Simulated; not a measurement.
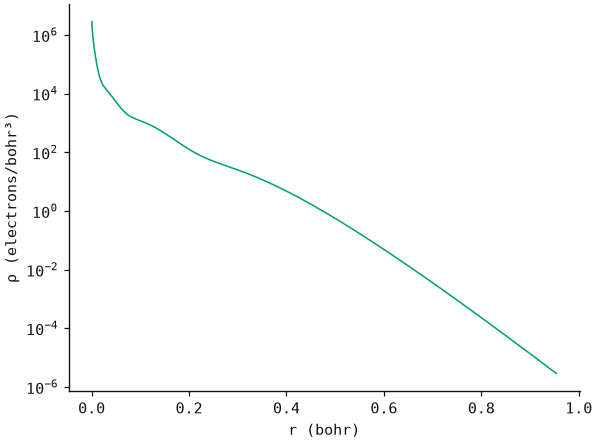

The neptunium ion Np⁶⁰⁺; electrons: [Ar] 3d10 4s2 4p3 (4p1/2: 2, 4p3/2: 1). Method: Dirac Kohn-Sham, LDA (Slater exchange, Perdew-Wang correlation), spin-unpolarised, spherical densities, finite nucleus; computed with the in-house radial solver.

The plot shows the electron density ρ(r) on a logarithmic scale.

Q: Read the plot.

Answer: The density falls from 2.9×10⁶ electrons/bohr³ at the inner end (r = 0.00054 bohr) to 0.001 at r = 0.747 bohr, a common measure of the size of an atom or ion. The steps in the slope mark the shells; the radial density has its minima at 0.018 and 0.076 bohr.

Timing: the run behind this took 0.08 s of wall time on one thread (processor not recorded).
